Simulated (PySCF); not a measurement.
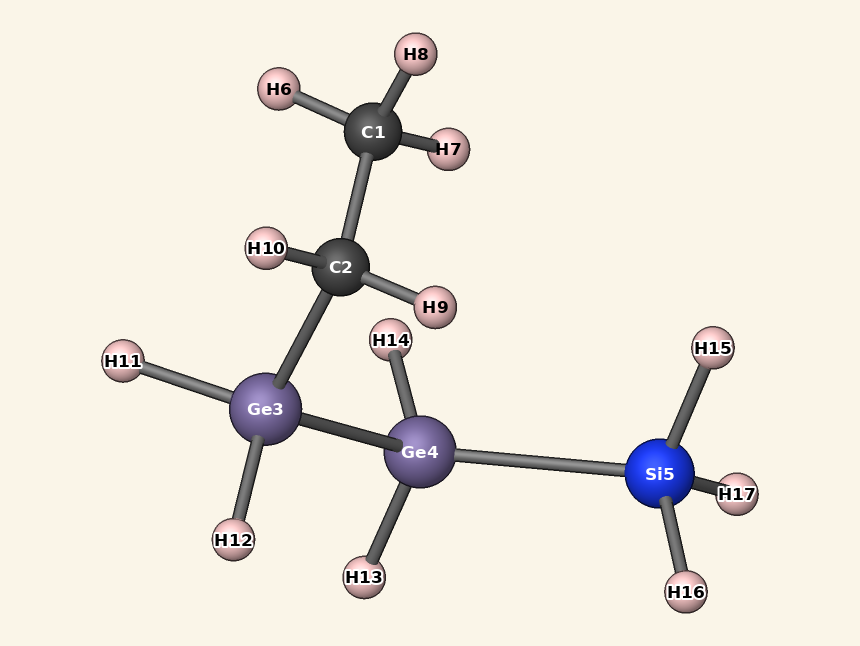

The questions are on ESP-fitted charges. The geometry was computed by an optimisation with GFN2-xTB. No frequency run is at hand to confirm it as a minimum. Level of theory: PBE0/pcSseg-1, gas phase (PySCF 2.14.0).

Q: Which atom carries the highest charge (most positive or least negative)?

A: Si5 (0.25 e).

Q: And the lowest?

A: C1 (−0.18 e).

List the ESP-fitted charges.

```json
{"atom": "C1", "value (e)": "−0.18"}
{"atom": "C2", "value (e)": "−0.03"}
{"atom": "Ge3", "value (e)": "0.14"}
{"atom": "Ge4", "value (e)": "0.05"}
{"atom": "Si5", "value (e)": "0.25"}
{"atom": "H6", "value (e)": "0.06"}
{"atom": "H7", "value (e)": "0.04"}
{"atom": "H8", "value (e)": "0.05"}
{"atom": "H9", "value (e)": "0.02"}
{"atom": "H10", "value (e)": "0.04"}
{"atom": "H11", "value (e)": "−0.05"}
{"atom": "H12", "value (e)": "−0.08"}
{"atom": "H13", "value (e)": "−0.05"}
{"atom": "H14", "value (e)": "−0.06"}
{"atom": "H15", "value (e)": "−0.07"}
{"atom": "H16", "value (e)": "−0.07"}
{"atom": "H17", "value (e)": "−0.07"}
```

The geometry is semi-empirical. Around Ge, Si such bond lengths and angles can be off by a tenth of an ångström or more and by several degrees, and values that hang on the shape move with them.

The PBE0/pcSseg-1 NMR shielding run behind this (17 atoms in its input) took 70 s of wall time on one thread of Arm Neoverse N1, with a peak memory of 0.85 GiB. The host was shared, so the time is rough.
